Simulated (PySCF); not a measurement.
```xyz
5
charge -1, multiplicity 1
C    -0.0875   -0.0043   -0.0088
S     1.7204    0.1034    0.0302
H    -0.4843   -0.6477   -0.8285
H    -0.5355   -0.4238    0.9221
H    -0.5958    0.9781   -0.1494
```

Describe the molecule in this file.

Formula CH₃S⁻. As SMILES it reads `C[S-]`. This geometry has C3v symmetry. Coordination: 1 C tetrahedral.

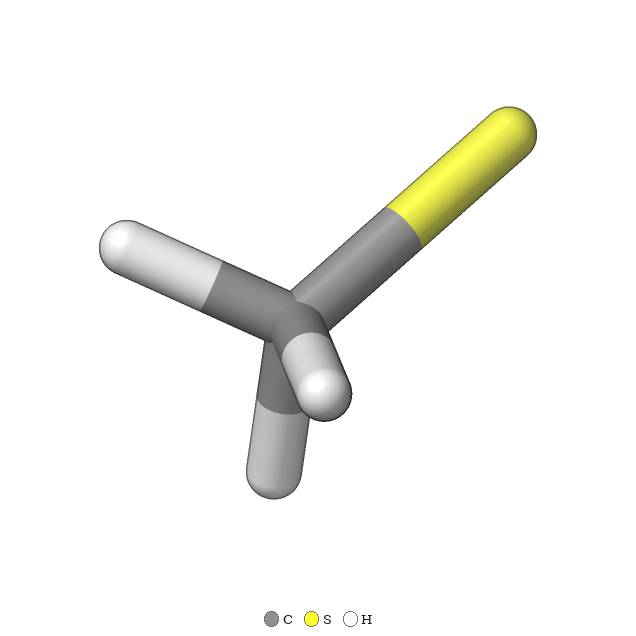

Simulated data, not a measurement (program: PySCF).

Run time: the TDDFT wB97X-D/def2-SVPD run behind this (5 atoms in its input) took 3.9 s of wall time on one thread (processor not recorded).
